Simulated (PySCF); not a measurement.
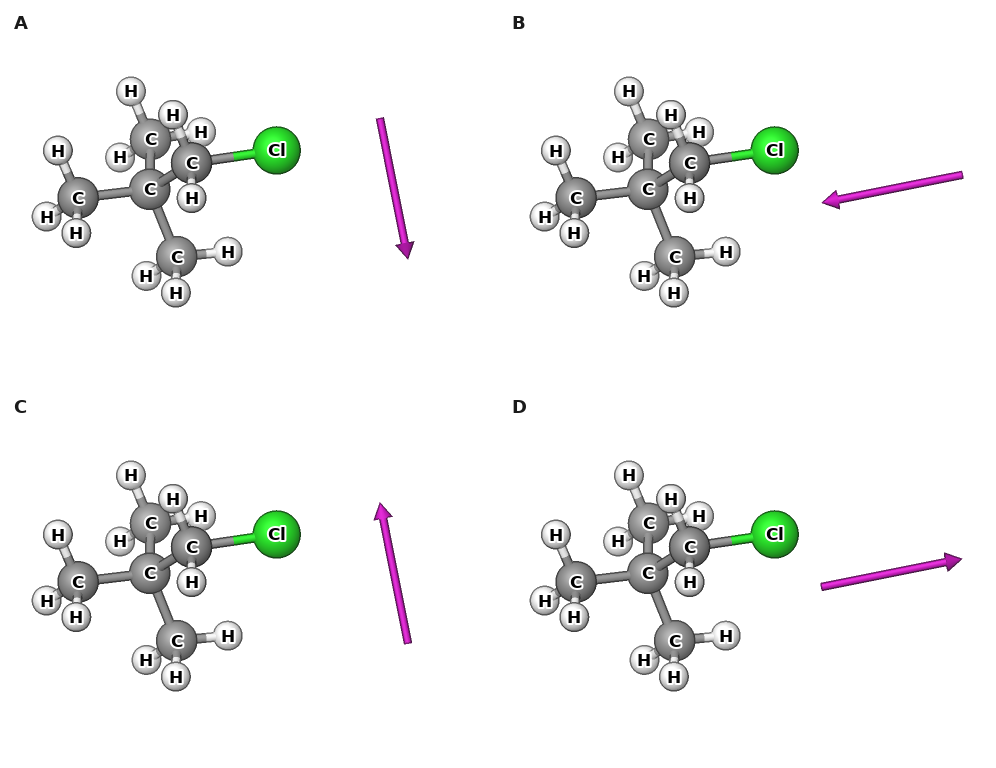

The same molecule four times, each with an arrow. The geometry was computed by an optimisation with GFN2-xTB. No frequency run is at hand to confirm it as a minimum. Method: CAM-B3LYP/def2-SVPD, gas phase (PySCF 2.14.0).

**Which arrow points along the dipole moment, from the negative to the positive end?**

B. The dipole moment is 2.06 D.

Time and hardware: the TDDFT CAM-B3LYP/def2-SVPD run behind this (17 atoms in its input) needed 39 s of wall time on one thread (processor not recorded).
